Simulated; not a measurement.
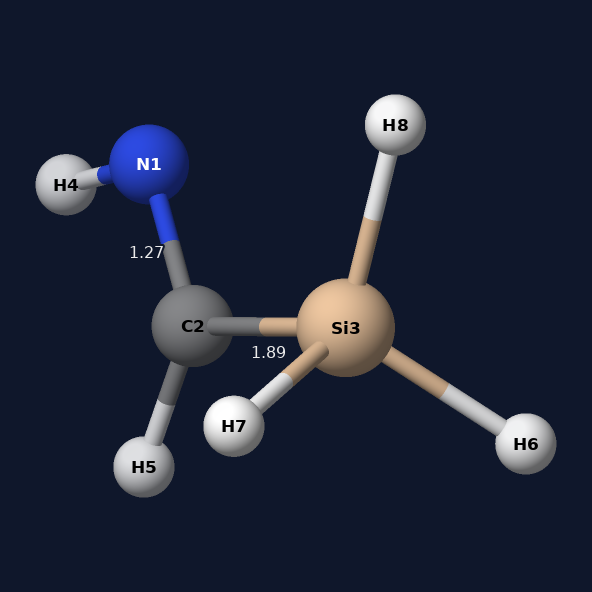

The numbers beside the sticks are distances in Å. Sticks don't show bond order. The geometry was computed by an optimisation with PBE0-D4/def2-TZVP. No frequency run is at hand to confirm it as a minimum.

> Which of the marked bonds are single, double, triple or aromatic?

N1–C2 double; C2–Si3 single.

> Write the SMILES.

[H]/N=C/[SiH3]

Run time: a run of the PBE0-D4/def2-TZVP relaxation behind this (8 atoms in its input) took 16 s on 2 threads of Arm Neoverse V2. The host was shared, and the program was a development build.
